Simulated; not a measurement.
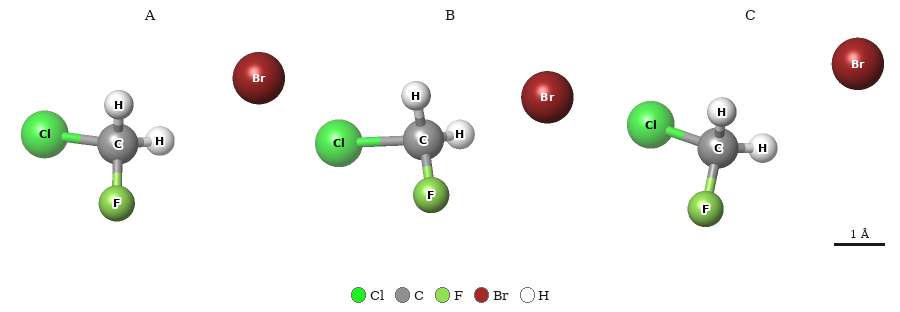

3 geometries from one relaxation of CH$_{2}$BrClF (charge −1) (started from a transition state, displaced along its imaginary mode), in shuffled order. The picture is a ball-and-stick view, seen from a free direction.

Theory: RKS PBE0-D4/def2-TZVPD. (force threshold 0.005 eV/Å; at most 200 steps)

> Order the frames from highest to lowest energy.

B, A, C. They are steps 0, 3, 10, at +8.20 kcal/mol, +0.40 kcal/mol relative to the last. Over 10 geometry steps the energy falls by 8.20 kcal/mol. The largest force component goes from 1.3 to 0.0037 eV/Å. The largest move after the best rigid fit is that of the Br atom, 0.75 Å. Largest moves by element: Br 0.75 Å, F 0.61 Å, Cl 0.45 Å, H 0.39 Å, C 0.20 Å. Some distances before and after: Br–C 2.862 → 3.411 Å, C–Cl 1.984 → 1.792 Å, C–F 1.326 → 1.363 Å, C–H 1.121 → 1.087 Å. Among the angles between lasting bonds that change: H–C–H 116.8° → 110.1°, Cl–C–H 101.9° → 108.5°, F–C–H 112.8° → 110.6°.

Limits of the set-up: the start holds two separate molecules, 2.7 Å apart at their closest, whose relative position is a soft coordinate.

Cost: the PBE0-D4/def2-TZVPD run behind this (6 atoms in its input) took 40 s on 4 threads of virtual AMD Turin. The command was `dft run in.yaml --threads 4 --pin off --events-out ev --progress --plain --max-ram 9574MiB`. The host was shared, so the time is rough. The program was a development build.
